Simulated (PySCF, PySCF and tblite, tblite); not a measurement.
# C₆H₁₁Br: conformers and averaged spectra

Which conformers does C₆H₁₁Br (`BrC1CCCCC1`) populate, and what do their averaged NMR parameters look like?

Programs: PySCF 2.14.0 with density-fitted response routines of our own, and tblite 0.8.0. All values are computed, except where a source is named. Atoms count from 0 throughout.

### 1 The molecule as given

18 atoms, charge 0, multiplicity 1; geometry from: MMFF94s geometry.

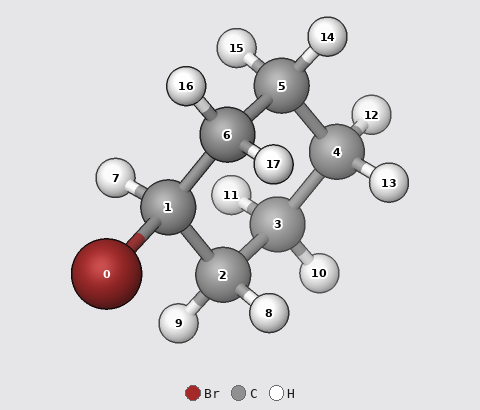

The starting geometry (bromine red, carbon grey, hydrogen white), atoms numbered.

### 2 GFN2-xTB relaxation, conformer 1

Job settings and geometry (Å):

```
{"job": {"xc": "GFN2-xTB", "basis": "xTB", "kind": "relax"}, "charge": 0, "multiplicity": 1}
Br    -1.290700    -2.931400     0.600300
C     -0.548300    -1.302100    -0.195200
C      0.887100    -1.114300     0.336000
C      1.475100     0.203300    -0.194200
C      0.581100     1.389200     0.144700
C     -0.847300     1.184800    -0.375000
C     -1.442200    -0.116700     0.142000
H     -0.526400    -1.480400    -1.262200
H      0.891400    -1.100300     1.431600
H      1.510800    -1.950400     0.030600
H      2.464900     0.345700     0.252700
H      1.611000     0.124200    -1.270000
H      1.000400     2.299800    -0.297600
H      0.565500     1.546000     1.220300
H     -1.473200     2.037400    -0.060800
H     -0.841700     1.176100    -1.457100
H     -2.437400    -0.258100    -0.289000
H     -1.589000    -0.046300     1.231200
```

On the command line:

```sh
OMP_NUM_THREADS=1 python ens_run.py task.json out
```

The driver reads the study from task.json and runs its stages one after another.

Standard output:

```text
step      E/eV     max force
  0    -614.03759    0.880
  1    -614.05698    0.252
  2    -614.06043    0.151
  3    -614.06469    0.148
  4    -614.06658    0.170
  5    -614.06856    0.133
  6    -614.06992    0.081
  7    -614.07103    0.073
  8    -614.07192    0.102
  9    -614.07311    0.130
 10    -614.07475    0.130
 11    -614.07672    0.100
 12    -614.07843    0.087
 13    -614.07955    0.080
 14    -614.08019    0.070
 15    -614.08058    0.046
 16    -614.08081    0.032
 17    -614.08081    0.032
 18    -614.08089    0.027
 19    -614.08107    0.023
 20    -614.08113    0.023
 21    -614.08123    0.019
 22    -614.08128    0.019
 23    -614.08134    0.018
 24    -614.08138    0.015
 25    -614.08141    0.012
 26    -614.08143    0.013
 27    -614.08146    0.013
 28    -614.08149    0.015
 29    -614.08152    0.011
 30    -614.08153    0.008
 31    -614.08154    0.008
 32    -614.08155    0.009
 33    -614.08156    0.009
 34    -614.08157    0.007
 35    -614.08158    0.007
 36    -614.08158    0.006
 37    -614.08159    0.007
 38    -614.08160    0.009
 39    -614.08161    0.010
 40    -614.08162    0.009
 41    -614.08163    0.008
 42    -614.08163    0.004
```

The energy fell by 0.044 eV, and the atoms moved 0.05 Å (root mean square).

**GFN2-xTB relaxation, conformer 2**

Job settings and geometry (Å):

```
{"job": {"xc": "GFN2-xTB", "basis": "xTB", "kind": "relax"}, "charge": 0, "multiplicity": 1}
Br    -2.338500     0.885700    -1.205400
C     -1.402200     0.266700     0.383900
C     -0.273800     1.237600     0.758700
C      0.940900     1.139200    -0.161800
C      1.437300    -0.307500    -0.254400
C      0.327900    -1.249200    -0.727000
C     -0.897500    -1.161400     0.174400
H     -2.160500     0.276600     1.177600
H     -0.645000     2.271300     0.751600
H      0.032700     1.030900     1.789000
H      0.699400     1.510900    -1.154700
H      1.740200     1.763900     0.241100
H      1.811500    -0.635100     0.723400
H      2.283800    -0.353600    -0.965200
H      0.054000    -1.001300    -1.756300
H      0.706700    -2.276800    -0.718800
H     -0.631700    -1.583500     1.159600
H     -1.693900    -1.807900    -0.227700
```

Standard output:

```text
step      E/eV     max force
  0    -614.00824    0.609
  1    -614.02351    0.344
  2    -614.03013    0.163
  3    -614.03418    0.152
  4    -614.03784    0.220
  5    -614.04136    0.216
  6    -614.04467    0.150
  7    -614.04716    0.135
  8    -614.04944    0.147
  9    -614.05252    0.197
 10    -614.05659    0.182
 11    -614.06040    0.154
 12    -614.06292    0.119
 13    -614.06458    0.100
 14    -614.06584    0.095
 15    -614.06667    0.053
 16    -614.06704    0.040
 17    -614.06724    0.035
 18    -614.06724    0.035
 19    -614.06734    0.030
 20    -614.06759    0.032
 21    -614.06765    0.033
 22    -614.06783    0.024
 23    -614.06793    0.030
 24    -614.06806    0.031
 25    -614.06817    0.028
 26    -614.06827    0.022
 27    -614.06833    0.021
 28    -614.06838    0.023
 29    -614.06842    0.021
 30    -614.06846    0.017
 31    -614.06849    0.011
 32    -614.06850    0.011
 33    -614.06853    0.020
 34    -614.06857    0.027
 35    -614.06862    0.025
 36    -614.06866    0.013
 37    -614.06869    0.011
 38    -614.06871    0.014
 39    -614.06873    0.018
 40    -614.06875    0.013
 41    -614.06876    0.006
 42    -614.06877    0.007
 43    -614.06878    0.006
 44    -614.06878    0.004
 45    -614.06878    0.002
```

Gain 0.061 eV; displacement 0.07 Å root mean square.

### 3 DFT optimisation, start 1: PBE0-D3(BJ)/def2-SVP

Job settings and geometry (Å):

```
{"job": {"kind": "geom", "xc": "PBE0", "basis": "def2-SVP", "d3": "d3bj", "grid": 1, "maxiter": 40}, "charge": 0, "multiplicity": 1}
Br    -1.303236    -2.954938     0.524449
C     -0.532356    -1.282592    -0.192356
C      0.872244    -1.095118     0.352782
C      1.465419     0.198608    -0.203776
C      0.579437     1.388987     0.152266
C     -0.832878     1.178548    -0.385871
C     -1.430421    -0.113293     0.169891
H     -0.509089    -1.430126    -1.274961
H      0.833885    -1.041156     1.443860
H      1.500508    -1.946218     0.080155
H      2.468585     0.341325     0.201616
H      1.551375     0.121562    -1.290605
H      1.002889     2.304670    -0.264140
H      0.541618     1.501532     1.238210
H     -1.469908     2.020876    -0.110955
H     -0.801575     1.124442    -1.476910
H     -2.433849    -0.268804    -0.232867
H     -1.511410    -0.041986     1.257556
```

Standard output:

```text
step      E/eV     max force
  0    -76420.23766   0.7142
  1    -76420.27498   0.1582
  2    -76420.27600   0.0079
```

Wall time 44 s (1 thread of Arm Neoverse V2, shared host); peak memory 0.72 GiB.

Relaxing gained 0.038 eV and moved the atoms by 0.03 Å on average (rms).

### 4 DFT optimisation, start 2: PBE0-D3(BJ)/def2-SVP

Job settings and geometry (Å):

```
{"job": {"kind": "geom", "xc": "PBE0", "basis": "def2-SVP", "d3": "d3bj", "grid": 1, "maxiter": 40}, "charge": 0, "multiplicity": 1}
Br    -2.197854     0.877207    -1.311152
C     -1.378301     0.262452     0.378446
C     -0.266450     1.215737     0.785806
C      0.924167     1.128723    -0.164460
C      1.434303    -0.306503    -0.254166
C      0.319220    -1.232990    -0.729941
C     -0.875717    -1.163028     0.216283
H     -2.201181     0.301236     1.096886
H     -0.645712     2.239727     0.821034
H      0.051815     0.941875     1.796471
H      0.621352     1.468684    -1.157395
H      1.718319     1.790496     0.186177
H      1.786269    -0.631934     0.728359
H      2.277379    -0.356908    -0.945233
H      0.004982    -0.936895    -1.733331
H      0.680464    -2.261646    -0.783994
H     -0.580168    -1.525121     1.205877
H     -1.681646    -1.804796    -0.147323
```

Standard output:

```text
step      E/eV     max force
  0    -76420.24787   0.6771
  1    -76420.28721   0.1481
  2    -76420.28806   0.0071
```

It took 43 s on 1 thread of Arm Neoverse V2, shared host; peak memory 0.73 GiB.

The energy fell by 0.040 eV, and the atoms moved 0.03 Å (root mean square).

### 5 Shieldings, conformer 1: WP04/pcSseg-1 in chloroform

Job settings and geometry (Å):

```
{"job": {"xc": "WP04", "basis": "pcSseg-1", "solvent": "chloroform", "kind": "nmr", "pop": true}, "charge": 0, "multiplicity": 1}
Br    -1.302027    -2.954352     0.526213
C     -0.537072    -1.290910    -0.176868
C      0.876336    -1.101744     0.345142
C      1.470673     0.200262    -0.191003
C      0.584114     1.396767     0.135998
C     -0.836874     1.184490    -0.374309
C     -1.436786    -0.115219     0.161242
H     -0.518025    -1.449343    -1.266105
H      0.844475    -1.072821     1.448042
H      1.500877    -1.964127     0.066706
H      2.483115     0.340944     0.220185
H      1.589901     0.122709    -1.286842
H      1.011240     2.319151    -0.289373
H      0.558606     1.540923     1.231232
H     -1.482720     2.032130    -0.094551
H     -0.827658     1.154078    -1.478845
H     -2.445331    -0.281339    -0.246880
H     -1.541605    -0.055280     1.258360
```

Standard output:

```text
coarse grid: 65608 points
cycle   1  E = -2827.9634969548  dE = -6.756e-01  |g| = 7.064e-01  |ddm| = 3.839e+00
cycle   2  E = -2827.9004606219  dE =  6.304e-02  |g| = 7.884e-01  |ddm| = 1.233e+00
cycle   3  E = -2828.0583306281  dE = -1.579e-01  |g| = 1.429e-01  |ddm| = 7.874e-01
cycle   4  E = -2828.0625217128  dE = -4.191e-03  |g| = 7.306e-02  |ddm| = 2.096e-01
cycle   5  E = -2828.0635072604  dE = -9.855e-04  |g| = 1.225e-02  |ddm| = 7.154e-02
cycle   6  E = -2828.0635397682  dE = -3.251e-05  |g| = 4.685e-03  |ddm| = 1.428e-02
cycle   7  E = -2828.0635443105  dE = -4.542e-06  |g| = 4.864e-04  |ddm| = 3.823e-03
final grid: 139416 points
cycle   8  E = -2828.0635388511  dE = -1.593e-07  |g| = 5.048e-04  |ddm| = 3.110e-03
cycle   9  E = -2828.0635387831  dE =  6.798e-08  |g| = 7.124e-04  |ddm| = 9.896e-04
cycle  10  E = -2828.0635389100  dE = -1.269e-07  |g| = 9.212e-05  |ddm| = 6.169e-04
cycle  11  E = -2828.0635389115  dE = -1.494e-09  |g| = 2.205e-05  |ddm| = 8.230e-05
cycle  12  E = -2828.0635389116  dE = -1.114e-10  |g| = 3.438e-06  |ddm| = 2.399e-05
converged SCF energy = -2828.0635389116

GIAO shielding tensors (ppm)
atom      isotropic    diamagn.    paramagn.     s11        s22        s33       span
  0 Br    2050.024    3129.069   -1079.045   1441.592   1682.565   3025.913   1584.321
  1 C      103.892     246.724    -142.831     61.078    103.831    146.769     85.691
  2 C      130.894     248.817    -117.924    116.312    125.064    151.305     34.993
  3 C      141.135     248.832    -107.698    133.554    141.062    148.788     15.234
  4 C      144.094     248.949    -104.855    140.601    145.481    146.199      5.598
  5 C      141.134     248.836    -107.702    133.546    141.051    148.806     15.260
  6 C      130.895     248.805    -117.910    116.309    125.093    151.284     34.975
  7 H       27.791      30.828      -3.037     22.511     28.394     32.468      9.957
  8 H       30.014      31.137      -1.123     25.949     30.877     33.216      7.267
  9 H       29.614      29.410       0.204     24.276     30.364     34.202      9.926
 10 H       29.972      29.086       0.887     25.219     27.985     36.714     11.495
 11 H       30.299      31.351      -1.052     26.619     28.662     35.616      8.997
 12 H       30.175      29.100       1.075     25.744     27.818     36.963     11.218
 13 H       30.427      31.286      -0.860     27.438     28.121     35.720      8.282
 14 H       29.972      29.082       0.890     25.221     27.983     36.713     11.492
 15 H       30.299      31.350      -1.051     26.620     28.661     35.617      8.997
 16 H       29.614      29.405       0.209     24.275     30.365     34.203      9.927
 17 H       30.014      31.133      -1.119     25.948     30.878     33.216      7.269
```

It took 33 s on 1 thread of Arm Neoverse V2, shared host; peak memory 1.3 GiB.

Key values: HOMO -8.86 eV, LUMO -1.95 eV; dipole 2.99 D.

### 6 Single-point energy, conformer 1: B3LYP/def2-TZVP in chloroform

The job, as its differences from that of step 5:

```diff
@@ -1,2 +1,2 @@
-{"job": {"xc": "WP04", "basis": "pcSseg-1", "solvent": "chloroform", "kind": "nmr", "pop": true}, "charge": 0, "multiplicity": 1}
+{"job": {"xc": "B3LYP", "basis": "def2-TZVP", "solvent": "chloroform", "kind": "sp"}, "charge": 0, "multiplicity": 1}
 Br    -1.302027    -2.954352     0.526213
```

Standard output:

```text
coarse grid: 65608 points
cycle   1  E = -2809.5012497348  dE = -4.543e-01  |g| = 5.111e-01  |ddm| = 3.077e+00
cycle   2  E = -2809.4756700125  dE =  2.558e-02  |g| = 5.768e-01  |ddm| = 8.575e-01
cycle   3  E = -2809.5526816503  dE = -7.701e-02  |g| = 9.532e-02  |ddm| = 5.358e-01
cycle   4  E = -2809.5547553248  dE = -2.074e-03  |g| = 2.668e-02  |ddm| = 1.131e-01
cycle   5  E = -2809.5548890017  dE = -1.337e-04  |g| = 1.454e-02  |ddm| = 3.060e-02
cycle   6  E = -2809.5549355975  dE = -4.660e-05  |g| = 1.219e-03  |ddm| = 1.026e-02
cycle   7  E = -2809.5549359035  dE = -3.060e-07  |g| = 4.463e-04  |ddm| = 1.222e-03
final grid: 139416 points
cycle   8  E = -2809.5549738634  dE = -1.864e-07  |g| = 5.566e-04  |ddm| = 7.381e-03
cycle   9  E = -2809.5549738134  dE =  4.998e-08  |g| = 7.153e-04  |ddm| = 9.814e-04
cycle  10  E = -2809.5549739339  dE = -1.205e-07  |g| = 7.535e-05  |ddm| = 5.136e-04
cycle  11  E = -2809.5549739351  dE = -1.219e-09  |g| = 1.084e-05  |ddm| = 6.417e-05
cycle  12  E = -2809.5549739351  dE = -1.864e-11  |g| = 4.475e-06  |ddm| = 1.748e-05
converged SCF energy = -2809.5549739351
```

It took 32 s on 1 thread of Arm Neoverse V2, shared host; peak memory 1.3 GiB.

In short: HOMO -7.56 eV, LUMO -0.12 eV; dipole 3.20 D.

### 7 Shieldings, conformer 2: WP04/pcSseg-1 in chloroform

Job settings and geometry (Å):

```
{"job": {"xc": "WP04", "basis": "pcSseg-1", "solvent": "chloroform", "kind": "nmr", "pop": false}, "charge": 0, "multiplicity": 1}
Br    -2.246374     0.886139    -1.294458
C     -1.386105     0.265404     0.373941
C     -0.272803     1.221916     0.771344
C      0.937270     1.132314    -0.151140
C      1.439623    -0.303014    -0.274639
C      0.327471    -1.247250    -0.721270
C     -0.882387    -1.158933     0.201506
H     -2.209570     0.302731     1.098932
H     -0.658820     2.251071     0.825525
H      0.027972     0.941929     1.798695
H      0.654671     1.510764    -1.148216
H      1.736930     1.792597     0.220479
H      1.830037    -0.637916     0.704225
H      2.286452    -0.351586    -0.977858
H      0.013571    -0.988382    -1.746811
H      0.692043    -2.286178    -0.757002
H     -0.600275    -1.514653     1.210611
H     -1.698467    -1.810638    -0.145519
```

Standard output:

```text
coarse grid: 65608 points
cycle   1  E = -2827.9598429212  dE = -6.771e-01  |g| = 7.106e-01  |ddm| = 3.811e+00
cycle   2  E = -2827.8970800133  dE =  6.276e-02  |g| = 7.953e-01  |ddm| = 1.244e+00
cycle   3  E = -2828.0569785987  dE = -1.599e-01  |g| = 1.372e-01  |ddm| = 7.874e-01
cycle   4  E = -2828.0607522029  dE = -3.774e-03  |g| = 6.598e-02  |ddm| = 1.892e-01
cycle   5  E = -2828.0616139080  dE = -8.617e-04  |g| = 1.345e-02  |ddm| = 6.696e-02
cycle   6  E = -2828.0616554661  dE = -4.156e-05  |g| = 3.641e-03  |ddm| = 1.356e-02
cycle   7  E = -2828.0616581027  dE = -2.637e-06  |g| = 5.464e-04  |ddm| = 2.948e-03
final grid: 139416 points
cycle   8  E = -2828.0617161265  dE = -2.536e-07  |g| = 5.838e-04  |ddm| = 4.182e-03
cycle   9  E = -2828.0617160657  dE =  6.078e-08  |g| = 7.470e-04  |ddm| = 1.072e-03
cycle  10  E = -2828.0617161934  dE = -1.277e-07  |g| = 1.198e-04  |ddm| = 6.301e-04
cycle  11  E = -2828.0617161961  dE = -2.706e-09  |g| = 1.721e-05  |ddm| = 1.081e-04
cycle  12  E = -2828.0617161961  dE = -5.639e-11  |g| = 6.675e-06  |ddm| = 2.174e-05
converged SCF energy = -2828.0617161961

GIAO shielding tensors (ppm)
atom      isotropic    diamagn.    paramagn.     s11        s22        s33       span
  0 Br    2150.874    3130.948    -980.074   1468.458   1977.812   3006.353   1537.895
  1 C      101.421     248.668    -147.246     56.555     99.194    148.515     91.961
  2 C      134.105     248.573    -114.468    122.361    132.126    147.827     25.466
  3 C      147.662     248.209    -100.546    141.273    146.408    155.306     14.033
  4 C      143.304     248.495    -105.192    140.251    143.589    146.071      5.820
  5 C      147.650     248.207    -100.557    141.267    146.397    155.284     14.017
  6 C      134.118     248.580    -114.462    122.431    132.118    147.805     25.373
  7 H       27.136      29.796      -2.660     21.793     26.080     33.535     11.742
  8 H       29.752      29.389       0.363     25.159     28.750     35.347     10.187
  9 H       29.892      31.071      -1.179     26.089     27.527     36.059      9.970
 10 H       29.779      30.750      -0.970     25.662     30.409     33.268      7.606
 11 H       30.224      28.971       1.253     25.445     27.918     37.309     11.864
 12 H       30.412      31.135      -0.724     26.641     28.291     36.302      9.661
 13 H       30.041      28.966       1.075     25.696     27.728     36.698     11.002
 14 H       29.780      30.749      -0.969     25.661     30.413     33.267      7.606
 15 H       30.224      28.972       1.252     25.445     27.919     37.309     11.864
 16 H       29.892      31.073      -1.181     26.094     27.525     36.057      9.963
 17 H       29.751      29.386       0.366     25.162     28.741     35.351     10.190
```

Wall time 30 s (1 thread of Arm Neoverse V2, shared host); peak memory 1.3 GiB.

This run: HOMO -8.78 eV, LUMO -1.96 eV; dipole 2.78 D.

### 8 Single-point energy, conformer 2: B3LYP/def2-TZVP in chloroform

The job, as its differences from that of step 7:

```diff
@@ -1,2 +1,2 @@
-{"job": {"xc": "WP04", "basis": "pcSseg-1", "solvent": "chloroform", "kind": "nmr", "pop": false}, "charge": 0, "multiplicity": 1}
+{"job": {"xc": "B3LYP", "basis": "def2-TZVP", "solvent": "chloroform", "kind": "sp"}, "charge": 0, "multiplicity": 1}
 Br    -2.246374     0.886139    -1.294458
```

Standard output:

```text
coarse grid: 65608 points
cycle   1  E = -2809.4977039147  dE = -4.557e-01  |g| = 5.152e-01  |ddm| = 3.113e+00
cycle   2  E = -2809.4729905750  dE =  2.471e-02  |g| = 5.773e-01  |ddm| = 9.051e-01
cycle   3  E = -2809.5508190936  dE = -7.783e-02  |g| = 9.619e-02  |ddm| = 5.698e-01
cycle   4  E = -2809.5527997294  dE = -1.981e-03  |g| = 2.647e-02  |ddm| = 1.066e-01
cycle   5  E = -2809.5529245908  dE = -1.249e-04  |g| = 1.484e-02  |ddm| = 2.951e-02
cycle   6  E = -2809.5529754594  dE = -5.087e-05  |g| = 1.045e-03  |ddm| = 1.079e-02
cycle   7  E = -2809.5529756766  dE = -2.172e-07  |g| = 4.194e-04  |ddm| = 1.407e-03
final grid: 139416 points
cycle   8  E = -2809.5530716452  dE = -3.214e-07  |g| = 5.257e-04  |ddm| = 1.309e-02
cycle   9  E = -2809.5530716132  dE =  3.196e-08  |g| = 6.570e-04  |ddm| = 1.136e-03
cycle  10  E = -2809.5530717037  dE = -9.048e-08  |g| = 5.418e-05  |ddm| = 4.985e-04
cycle  11  E = -2809.5530717044  dE = -6.362e-10  |g| = 1.960e-05  |ddm| = 6.592e-05
converged SCF energy = -2809.5530717044
```

Wall time 30 s (1 thread of Arm Neoverse V2, shared host); peak memory 1.4 GiB.

In short: HOMO -7.46 eV, LUMO -0.07 eV; dipole 2.94 D.

(Continued in part 2 of 2.)
